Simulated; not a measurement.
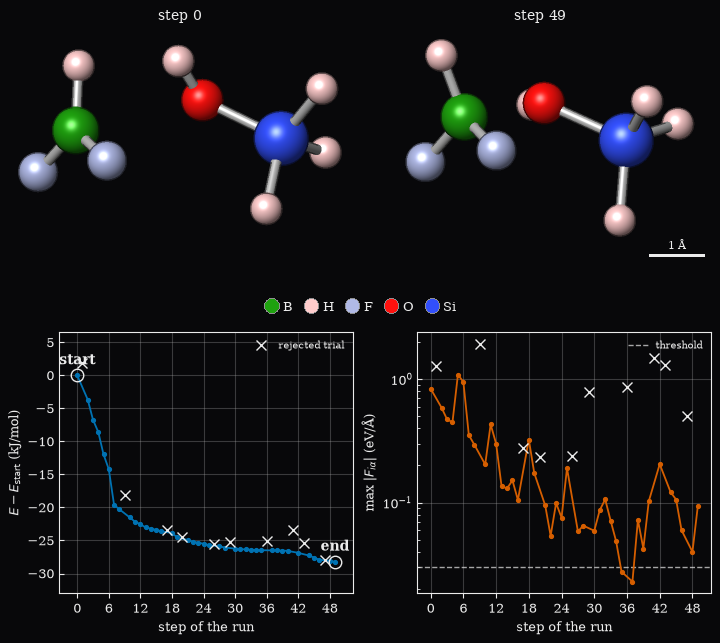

First and last geometry of a relaxation of BSiH5OF2, with the history of the run. A ball-and-stick model, seen at a tilt.

The run was meant to prepare an end point of a later path (reaction) calculation, from a guessed geometry; whether the relaxed structure still is that end point isn't judged here.

Theory: RKS B3LYP/def2-SVP.

Input
```yaml
crystal:
  periodic: [false, false, false]
  atoms:
    - { symbol: B, position_ang: [0.11774, 0.492976, 0.02551] }
    - { symbol: H, position_ang: [0.100251, 0.424612, 1.218397] }
    - { symbol: F, position_ang: [1.223695, 0.803202, -0.618899] }
    - { symbol: F, position_ang: [-0.999795, 0.332965, -0.662077] }
    - { symbol: O, position_ang: [0.171908, -2.031079, 0.673676] }
    - { symbol: Si, position_ang: [-0.745097, -3.206811, -0.104241] }
    - { symbol: H, position_ang: [0.110714, -4.418106, -0.220249] }
    - { symbol: H, position_ang: [-1.979961, -3.528437, 0.673857] }
    - { symbol: H, position_ang: [-1.128134, -2.739857, -1.462911] }
    - { symbol: H, position_ang: [-0.226021, -1.410866, 1.323836] }
basis:
  gaussian: { orbitals: def2-SVP }
hamiltonian:
  xc: b3lyp
relax:
  f_tol: 0.03
  max_steps: 50
```

Command:
```bash
dft run input.yaml --threads 2 --pin off --max-ram 3072MiB --backend cpu --events-out ev --progress --plain --runs-dir out
```

> Did the run converge, and what did it change?

The relaxation stopped without meeting its thresholds, so the last structure isn't shown to be converged. It used up its limit of 50 steps. The atom that moves furthest after the best rigid fit is H10 (1.54 Å). Largest moves by element: H 1.54 Å, B 0.58 Å, F 0.57 Å, O 0.37 Å, Si 0.32 Å. Some distances before and after: B1–O5 2.607 → 1.774 Å, O5–Si6 1.682 → 1.732 Å, B1–F4 1.322 → 1.368 Å, B1–F3 1.317 → 1.357 Å. Among the angles between lasting bonds that change: O5–Si6–H8 111.1° → 106.7°, F3–B1–F4 118.9° → 114.8°, H8–Si6–H9 109.3° → 113.2°. Among other motions, groups turn about O5–Si6 by about 175°. The energy falls by 28.2 kJ/mol in 39 accepted moves (49 points after the start). Largest force component: 0.84 eV/Å at the start, 0.095 eV/Å at the end. The line search rejected the trial steps at points 1, 9, 17, 20, 26, 29, 36, 41 and more of the run, counted from 0. The forces were under the threshold at step 35 (counted from 0), but the run went on from there.

Time and hardware: the B3LYP/def2-SVP relaxation behind this (10 atoms in its input) lasted 2.1 min of wall time on 2 threads of Arm Neoverse V1, with a peak memory of 0.2 GiB. The host was shared, so the time is rough. The program was a development build.
